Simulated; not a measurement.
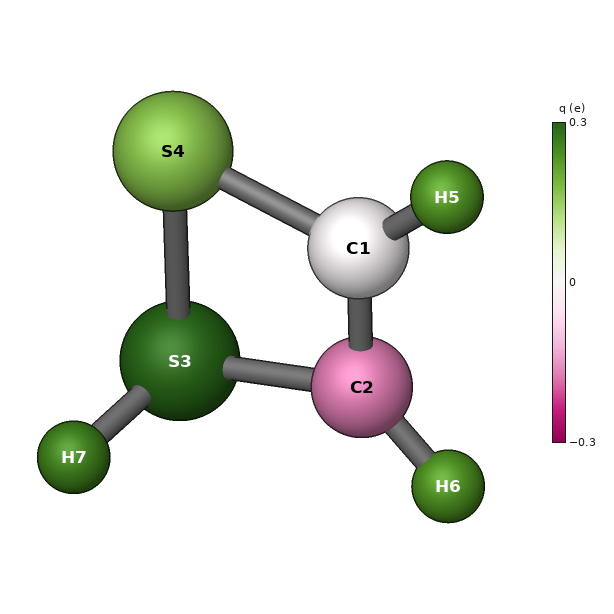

Atoms are coloured by their Mulliken charges. The species has charge +1 and is a spin singlet. The computed structure is the end point of a PBE0-D4/def2-TZVP optimisation. No frequency run is at hand to confirm it as a minimum. Properties computed with RKS PBE0-D4/def2-TZVP.

Question: Which atom carries the highest charge (most positive or least negative)?

Answer: S3 (0.29 e).

Question: And the lowest?

Answer: C2 (−0.17 e).

List the Mulliken charges.

| atom | value (e) |
| --- | --- |
| C1 | −0.01 |
| C2 | −0.17 |
| S3 | 0.29 |
| S4 | 0.17 |
| H5 | 0.23 |
| H6 | 0.23 |
| H7 | 0.26 |

Mulliken values depend strongly on the basis set and can even reverse the polarity of a bond.

Run time: the PBE0-D4/def2-TZVP run behind this (7 atoms in its input) took 42 s (wall time) on 2 threads of Arm Neoverse V1. The host was shared, and the program was a development build.
